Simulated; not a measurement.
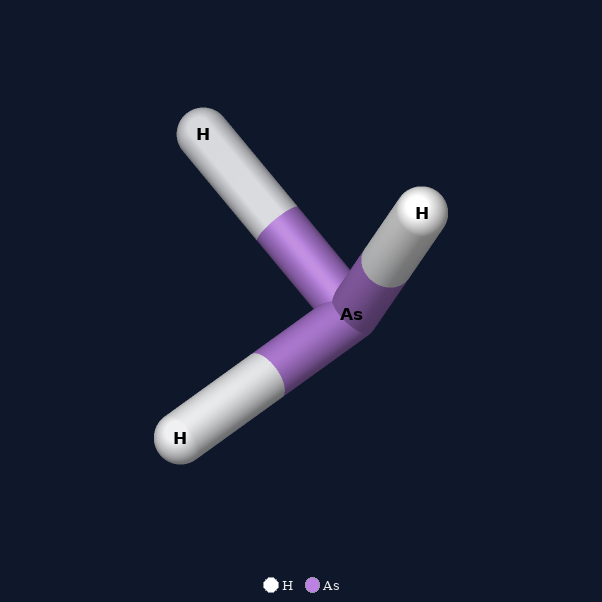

The computed structure is the end point of a PBE0-D4/def2-TZVP optimisation. Properties computed with RKS PBE0-D4/def2-TZVP.

### Estimate the dipole moment.

0.34 D.

### Give the harmonic zero-point energy at this level.

57.6 kJ/mol.

Run time: a run of the PBE0-D4/def2-TZVP vibrational analysis behind this (4 atoms in its input) needed 3.5 s of wall time on 8 threads of Arm Neoverse V2. The host was shared, so the time is rough. The program was a development build.
